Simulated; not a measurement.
# TaSi₃: single-point calculation

TaSi₃ (disordered cell, 16 atoms in the cell), computed with DFT PBE, scalar-relativistic, plane waves, PAW, no spin polarisation.

It belongs to a series of runs on one base structure; here: last frame at 2180 K on a finer mesh. Figures and captions count atoms from 1; the log counts them from 0 in places.

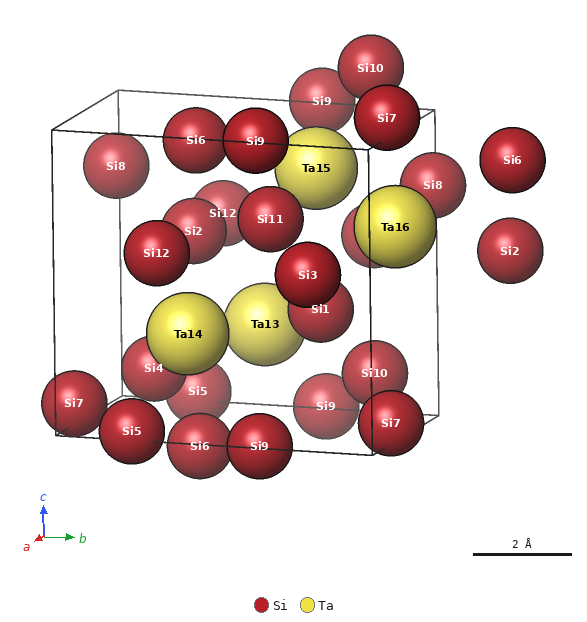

*The structure as given in the input (spheres-only view of the cell of the calculation, seen slightly off an axis; bonded neighbours outside the cell are drawn too; atoms are numbered from 1 in the order of the input).*

The input:
```yaml
crystal:
  lattice:
    - [6.49805, 0.150253, 0.200746]
    - [0.150253, 6.711139, -0.084696]
    - [0.200746, -0.084696, 6.376375]
  atoms:
    - { symbol: Si, position: [0.4129538319, 0.7183974271, 0.3826858876] }
    - { symbol: Si, position: [0.2707229543, 0.2901470438, 0.5933648159] }
    - { symbol: Si, position: [0.9102665688, 0.7847674474, 0.5650778907] }
    - { symbol: Si, position: [0.3432053964, 0.1748754427, 0.1455022013] }
    - { symbol: Si, position: [0.941692221, 0.2284957092, 0.0212785597] }
    - { symbol: Si, position: [0.5625922288, 0.3627376174, 0.9324700163] }
    - { symbol: Si, position: [0.7327218343, 0.0036145029, 0.0706006113] }
    - { symbol: Si, position: [0.0862151873, 0.009212352, 0.7650421162] }
    - { symbol: Si, position: [0.8776161535, 0.6182421187, 0.9894703333] }
    - { symbol: Si, position: [0.1808354152, 0.8379670408, 0.1513335962] }
    - { symbol: Si, position: [0.6371975473, 0.6110918638, 0.7006901817] }
    - { symbol: Si, position: [0.8872385172, 0.3031490757, 0.6019811528] }
    - { symbol: Ta, position: [0.1270810248, 0.4806411741, 0.2809268188] }
    - { symbol: Ta, position: [0.6484171043, 0.3467695093, 0.3100716305] }
    - { symbol: Ta, position: [0.228766229, 0.6712159296, 0.8182705112] }
    - { symbol: Ta, position: [0.4937073428, 0.9745394804, 0.680754292] }
basis:
  ecutwfc: 420
kpoints:
  mp_grid: { grid: [4, 4, 4] }
hamiltonian:
  xc: pbe
scf:
  occupations: { method: fermi_dirac, width: 0.1879 }
output:
  forces: true
  stress: true
  eigenvalues: true
  populations: true
  write_density: true
  write_potential: true
  elf: true
  volumetric_format: npy
```

Launch command:
```bash
dft run input.yaml --threads 2 --pin off --max-ram 5120MiB --backend cpu --events-out ev --progress --plain --runs-dir out
```

Output:
```
band count auto-derived: 69 (N_el = 100.0; filled up to band 50; 66 by the electrons, moments and atoms)
Engine: dft, x86_64-unknown-linux-gnu
Pseudopotentials: kind: paw
Pseudopotential: Si, paw, valence charge 4, recommended cutoff 420 eV (normal), Si.paw
Pseudopotential: Ta, paw, valence charge 13, recommended cutoff 420 eV (normal), Ta.paw
Functional definition: PBE
  parameter kappa = 0.804
  parameter beta = 0.06672455060314922
  exchange = pbe_x(kappa = kappa, mu = beta*pi^2/3)
  correlation = pbe_c(beta = beta)
Crystal: 16 atoms, lattice volume = 277.603 Å³
Basis set: ecut = 420 eV, 5425 PW (Γ), exchange–correlation on 90×90×90 points (8 copies of the dense FFT grid, shifted against one another)
Bands: 69, of which v1, the nominal top of the filled ones, is band 50 counted from 1 (49 counted from 0)
Symmetry: 1 space group operations
Space group: P1 (ITA 1), of the structure as read, at distance tolerance 6.5e-5 Å
k-points: 36 of 64 (time reversal used)
Non-local potential: Si, projectors of the file, l = 0: 2, l = 1: 2, l = 2: 2
Non-local potential: Ta, projectors of the file, l = 0: 3, l = 1: 2, l = 2: 2, l = 3: 1
PAW form: soft (Blöchl's): semilocal exchange-correlation on the pseudo side does not see the compensation charge
PAW one-centre angular grid: Si, 110 points (default); XC on 64 Gauss nodes
PAW one-centre angular grid: Ta, 590 points (default); XC on 64 Gauss nodes
Initial density: superposition of atomic densities (neutral atoms: chi_scale 0, normalization atom), corrected by the library's trained network
Initial wavefunctions: pseudopotential atomic-orbital guess
Functional: x = pbe(κ = 0.804, μ = 0.2195149727645171), c = pbe(β = 0.06672455060314922)
SCF iter   1: F=—  HF=-47352.964709 eV  |F-HF|=—  |Δ(HF+E_count)|=         —  Δρ=4.89e-3  dr2=7.94e-2  ethr=1.77e-3  ⟨swp⟩=6.5  Hψ=11155  notcnv=0
preconditioner: auto → Kerker (q_TF=auto, 2.301 Å⁻¹)  [metal: Δε(μ)=0.007 eV  Ē_g=6.730 eV  σ=0.188 eV  W_gap=0.01  n_scr=62 (ndim 8)  ℏωp=18.4 eV  f_vac=0.000  D(μ)=8.11/eV (n_scr^D=62)]
SCF iter   2: F=—  HF=-47352.961180 eV  |F-HF|=—  |Δ(HF+E_count)|=   3.53e-3  Δρ=2.83e-3  dr2=2.52e-2  ethr=7.94e-5  ⟨swp⟩=1.1  Hψ=2883  notcnv=0
SCF iter   3: F=—  HF=-47352.959490 eV  |F-HF|=—  |Δ(HF+E_count)|=   1.69e-3  Δρ=3.98e-4  dr2=8.60e-4  ethr=2.52e-5  ⟨swp⟩=3.0  Hψ=3988  notcnv=0
SCF iter   4: F=—  HF=-47352.959443 eV  |F-HF|=—  |Δ(HF+E_count)|=   4.69e-5  Δρ=1.63e-4  dr2=1.55e-4  ethr=8.60e-7  ⟨swp⟩=1.0  Hψ=2507  notcnv=0
SCF iter   5: F=—  HF=-47352.959432 eV  |F-HF|=—  |Δ(HF+E_count)|=   1.04e-5  Δρ=2.96e-5  dr2=3.80e-6  ethr=1.55e-7  ⟨swp⟩=2.7  Hψ=3724  notcnv=0
SCF iter   6: F=—  HF=-47352.959314 eV  |F-HF|=—  |Δ(HF+E_count)|=   1.18e-4  Δρ=8.33e-6  dr2=4.73e-7  ethr=3.80e-9  ⟨swp⟩=2.0  Hψ=3803  notcnv=0
SCF iter   7: F=-47352.959314 eV  HF=-47352.959314 eV  |F-HF|=9.14e-9  |Δ(HF+E_count)|=   5.39e-9  Δρ=2.16e-6  dr2=2.96e-8  ethr=1.00e-10  ⟨swp⟩=12.9  Hψ=18063  notcnv=0
SCF 1 converged in 7 iterations: F = -47352.959314 eV  dr2 = 2.96e-8
  greatest PAW one-centre occupation: 0.999 electrons in one spin orbital (limit 2), on the Ta atom at site 14 (counted from 0), in its partial waves of l = 0
```

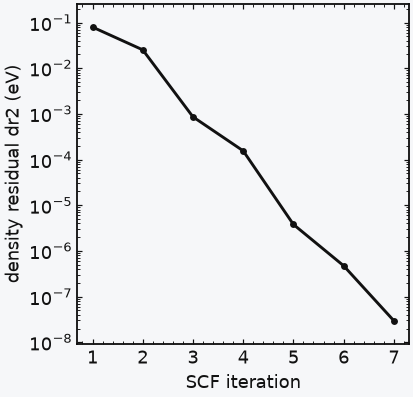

*Convergence of the self-consistent field: density residual dr2 against the SCF iteration.*

The residual falls at every step.

```
SCF converged after 7 iterations
Free energy (F): -47352.959314 eV
Harris-Foulkes:  -47352.959314 eV  (|F-HF|=9.14e-9)
Internal energy: -47352.000448 eV  (E = F + TS)
E sigma→0 (E₀):  -47352.479881 eV
Entropy (-TS):   -0.958866 eV (-59.929 meV/atom)
Fermi energy:    11.027847 eV
--- Per-component energies (eV) ---
  E_band       = -581.364327
  E_kinetic    = 1955.554824
  E_local      = -4375.581584  (includes V_loc(G=0)·N_el)
  E_nonlocal   = 367.542580
  E_hartree    = 1666.780055
  E_xc         = -1540.719407
  E_vxc        = -1383.219648  (∫ρ·V_xc dr)
  E_paw        = -39736.818680  (= ΣΔE_a)
  E_vpaw       = -479.226793  (= ΣTr[D̂ρ^β])
  E_aug_tail   = 0.000680  (compensation charges beyond the density's cutoff)
  E_ewald      = -5688.758916
  E_smearing   = -0.958866  (= −TS)
  E_closure    = -0.000000  (closes the sum)
  Σ components = -47352.959314   (vs F -47352.959314, Δ=0.00e0)
--- Forces (eV/Å), atoms counted from 1 ---
  atom   1  Si     1.32790247    -0.74112499     1.20274974
  atom   2  Si     0.93489509     0.22984104    -0.19247262
  atom   3  Si     0.60035516    -0.11749195    -1.18389256
  atom   4  Si    -0.55629576    -1.96265595     0.10014522
  atom   5  Si     2.68447998     3.45986689     0.30968702
  atom   6  Si    -0.55387126    -0.29391192    -1.32448375
  atom   7  Si    -3.17931788    -3.26186961     0.35611744
  atom   8  Si     0.61292717     0.84363557    -0.34914200
  atom   9  Si    -1.26839761     0.13272689     1.36280047
  atom  10  Si    -0.59579917     2.03125945     0.97007257
  atom  11  Si    -1.10552755    -0.47698248    -0.74433894
  atom  12  Si     0.08182548    -0.42277705     0.37624414
  atom  13  Ta    -0.86685175     0.57535543     0.58003680
  atom  14  Ta    -0.30810918     1.21288712     0.99365295
  atom  15  Ta     0.89781539    -2.78435927    -3.27194578
  atom  16  Ta     1.29395548     1.57553035     0.81473280
  max |Σ_I F_I| component: 7.05e-5 eV/Å
--- Stress (GPa, compression-positive) ---
        0.083766       2.181279       2.178763
        2.181278       2.432461      -3.263201
        2.178763      -3.263201      -1.169651
  P = ⅓ Tr σ = 0.4489 GPa (4.489 kbar)
--- Band table (eV; the first three rows and the last of 36) ---
  k-point 0: bands = ["-57.0789", "-56.9333", "-56.8497", "-56.4907", "-23.6524", "-23.6035", "-23.5782", "-23.5539", "-23.4980", "-23.4428", "-23.4295", "-23.4176", "-23.3400", "-23.1668", "-23.0965", "-22.9726", "-1.8464", "0.5390", "0.9268", "1.2442", "1.5959", "2.5460", "3.0782", "3.5693", "3.8842", "4.2412", "4.3069", "5.2412", "5.7528", "6.0048", "6.3509", "6.5244", "6.7430", "7.1336", "7.2682", "7.6031", "7.8421", "8.3572", "8.5762", "8.8104", "9.0723", "9.1237", "9.7690", "9.8442", "10.1324", "10.1829", "10.3213", "10.8288", "11.0738", "11.1218", "11.3983", "11.5353", "11.6229", "11.6963", "11.9492", "12.2823", "12.4085", "12.7058", "12.9608", "13.2354", "13.3352", "13.6059", "13.6882", "14.0569", "14.2905", "14.3882", "14.6053", "14.7705", "15.1285"]
  k-point 1: bands = ["-57.0789", "-56.9333", "-56.8497", "-56.4907", "-23.6524", "-23.6037", "-23.5782", "-23.5541", "-23.4978", "-23.4413", "-23.4291", "-23.4177", "-23.3400", "-23.1669", "-23.0985", "-22.9723", "-1.6965", "0.2256", "0.8074", "1.3603", "1.8274", "2.3733", "3.0863", "3.5201", "3.7059", "4.1617", "4.3828", "5.2232", "5.9050", "6.1588", "6.2287", "6.6449", "6.8313", "7.2634", "7.4502", "7.5959", "7.9112", "8.2191", "8.6508", "8.9484", "9.1104", "9.3279", "9.6188", "9.6904", "10.0954", "10.2488", "10.4579", "10.8073", "10.8583", "11.0442", "11.2719", "11.4486", "11.6604", "11.7504", "11.9335", "12.2585", "12.5507", "12.7635", "12.9024", "13.1917", "13.3563", "13.4986", "13.7475", "13.9276", "14.1956", "14.4094", "14.5001", "14.6090", "14.8691"]
  k-point 2: bands = ["-57.0789", "-56.9333", "-56.8496", "-56.4907", "-23.6524", "-23.6038", "-23.5782", "-23.5544", "-23.4976", "-23.4400", "-23.4282", "-23.4181", "-23.3400", "-23.1669", "-23.1006", "-22.9719", "-1.4880", "-0.1879", "0.8278", "1.5888", "1.9802", "2.1448", "3.0458", "3.2719", "3.5127", "4.3063", "4.6299", "5.2014", "5.5481", "6.2874", "6.4333", "6.5645", "7.0318", "7.4232", "7.5219", "7.9715", "8.0848", "8.3829", "8.5347", "8.9759", "9.0257", "9.1629", "9.6826", "9.7924", "10.0435", "10.1893", "10.3255", "10.5255", "10.6193", "10.8222", "11.3525", "11.4384", "11.6447", "11.9753", "12.1174", "12.3223", "12.5659", "12.6913", "13.0930", "13.2014", "13.2446", "13.4530", "13.5816", "13.7425", "13.9023", "14.3955", "14.6657", "14.7591", "14.8310"]
  k-point 35: bands = ["-57.0789", "-56.9332", "-56.8497", "-56.4907", "-23.6527", "-23.6036", "-23.5774", "-23.5406", "-23.4864", "-23.4379", "-23.4283", "-23.4131", "-23.3739", "-23.1668", "-23.1005", "-22.9721", "-0.8471", "-0.1723", "0.5644", "1.1395", "1.4652", "1.5879", "2.0578", "2.9086", "4.7853", "5.1878", "5.4961", "6.0604", "6.1702", "6.5251", "6.7278", "6.8461", "7.0005", "7.2600", "7.3821", "7.8208", "7.9645", "8.3691", "8.5368", "8.5849", "8.8549", "8.9971", "9.1658", "9.4223", "9.5686", "9.7360", "9.9918", "10.0706", "10.4877", "10.6212", "11.1841", "11.3558", "11.7282", "11.8667", "12.1543", "12.2823", "12.5951", "12.7960", "12.8252", "13.0256", "13.2432", "13.3661", "13.8197", "14.0851", "14.3075", "14.4375", "14.6692", "14.7345", "14.7507"]
--- Löwdin populations: 16 sites ---
  site symbol       q [e]
     0     Si      4.1025
     1     Si      4.0940
     2     Si      4.0143
     3     Si      3.9484
     4     Si      3.9326
     5     Si      3.9115
     6     Si      4.0127
     7     Si      3.8734
     8     Si      3.9839
     9     Si      3.9913
    10     Si      4.0077
    11     Si      3.9705
    12     Ta     12.7705
    13     Ta     12.7323
    14     Ta     12.8019
    15     Ta     12.6283
  spilling = 0.012242 (of n_electrons = 100.000000)
```

File populations.tsv:
```
# site	symbol	l	j	q
# orbitals = lowdin
# n_electrons = 100.000000
# spilling = 0.012242
0	Si	0_3S	-	1.344074
0	Si	1_3P	-	2.758387
1	Si	0_3S	-	1.339223
1	Si	1_3P	-	2.754761
2	Si	0_3S	-	1.379972
2	Si	1_3P	-	2.634350
3	Si	0_3S	-	1.297854
3	Si	1_3P	-	2.650542
4	Si	0_3S	-	1.189018
4	Si	1_3P	-	2.743620
5	Si	0_3S	-	1.270395
5	Si	1_3P	-	2.641085
6	Si	0_3S	-	1.390185
6	Si	1_3P	-	2.622514
7	Si	0_3S	-	1.187804
7	Si	1_3P	-	2.685617
8	Si	0_3S	-	1.366437
8	Si	1_3P	-	2.617478
9	Si	0_3S	-	1.279552
9	Si	1_3P	-	2.711770
10	Si	0_3S	-	1.199726
10	Si	1_3P	-	2.807935
11	Si	0_3S	-	1.364861
11	Si	1_3P	-	2.605642
12	Ta	0_5S	-	1.942282
12	Ta	0_6S	-	0.565107
12	Ta	1_5P	-	5.978488
12	Ta	2_5D	-	4.284576
13	Ta	0_5S	-	1.945762
13	Ta	0_6S	-	0.597123
13	Ta	1_5P	-	5.978543
13	Ta	2_5D	-	4.210881
14	Ta	0_5S	-	1.939063
14	Ta	0_6S	-	0.602192
14	Ta	1_5P	-	5.972258
14	Ta	2_5D	-	4.288360
15	Ta	0_5S	-	1.954115
15	Ta	0_6S	-	0.635336
15	Ta	1_5P	-	5.981172
15	Ta	2_5D	-	4.057706
```

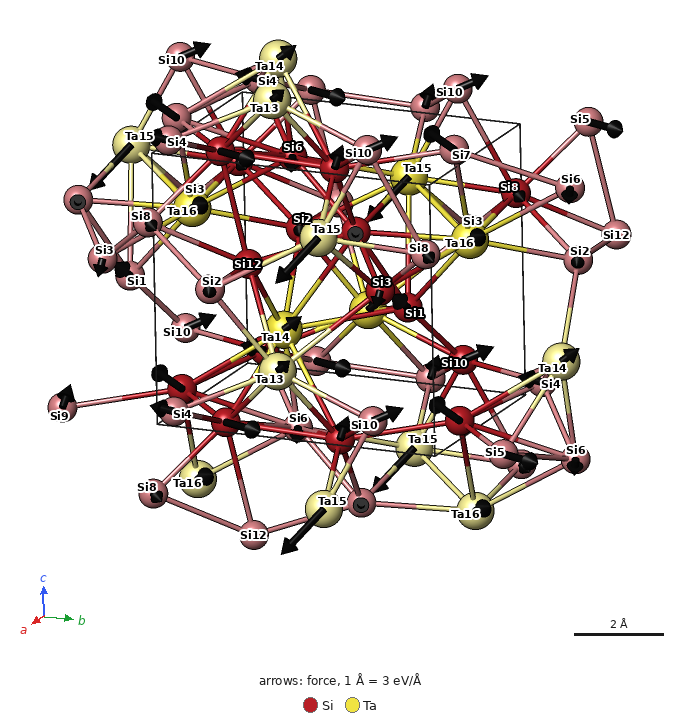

*Forces on the atoms as black arrows (ball-and-stick view of the cell of the calculation, seen slightly off an axis; neighbours outside the cell are drawn fainter; atoms are numbered from 1 in the order of the input).*

The largest act on Si7 (4.57 eV/Å); Si5 (4.39 eV/Å); Ta15 (4.39 eV/Å); Si10 (2.33 eV/Å), among others. The geometry is not a stationary point of this energy.

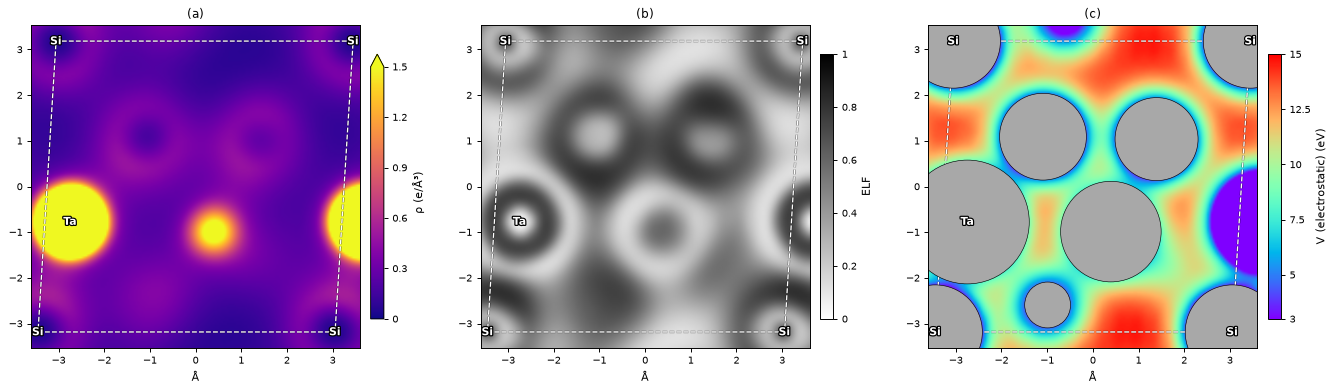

*(a) valence charge density (pseudo); (b) electron localisation function; (c) electrostatic potential energy of an electron on the (010) plane of the calculation cell. Grey discs, where drawn, cover atomic cores.*

Atoms in the plane: Si and Ta. Ta–Si (2.51 Å): ρ is about 0.5 e/Å³ halfway; the ELF is about 0.50 at the midpoint. Away from the nuclei the density in this plane falls to 0.08 e/Å³ at its lowest. The strong features right at Ta lie inside the PAW spheres (semicore, d or f shells) and say nothing about bonding. Outside the cores the potential energy rises away from the atoms and is highest about 2.1 Å from the nearest atoms; outside the discs it spans about 11 eV, and its zero is arbitrary. In a PAW calculation such maps are meaningful between the atoms, not at the nuclei.

Summary:

- outcome: converged
- electrons treated: 100
- free energy: −47352.9593 eV
- Fermi energy: 11.028 eV
- gap on the k-point mesh: none (metallic)
- pressure: 0.45 GPa
- largest force (length of the vector): 4.569 eV/Å
- hardware: 2 threads of AMD EPYC (Zen 3), 200 GiB of memory available, shared host
- wall time: 55 s (CPU time 1.8 min)
- peak memory: 0.95 GiB

Remarks:

Spin–orbit coupling is left out, which matters for Ta.
